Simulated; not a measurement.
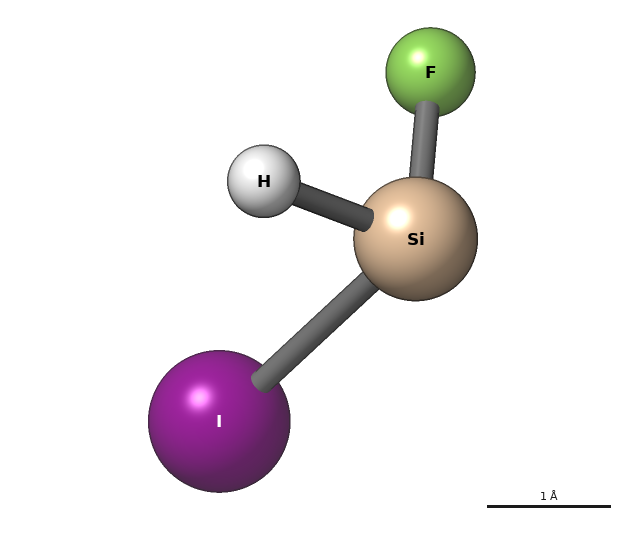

Rendered structure (ball-and-stick style). Every bond is drawn as one stick, whatever its order.

State: charge −1, singlet. The computed structure is the end point of a PBE0-D4/def2-TZVPD optimisation. No frequency run is at hand to confirm it as a minimum.

**Count the atoms of each element.**

FHISi⁻, 4 atoms: 1 fluorine, 1 hydrogen, 1 iodine and 1 silicon.

**Write the SMILES.**

F[SiH-]I

**Give the symmetry (Schoenflies symbol).**

C1.

**How many bonds of each kind are drawn?**

1 F–Si, 1 I–Si, 1 Si–H.

Time and hardware: the PBE0-D4/def2-TZVPD relaxation behind this (4 atoms in its input) needed 26 s on 2 threads of Arm Neoverse V1. The host was shared with other jobs. The program was a development build.
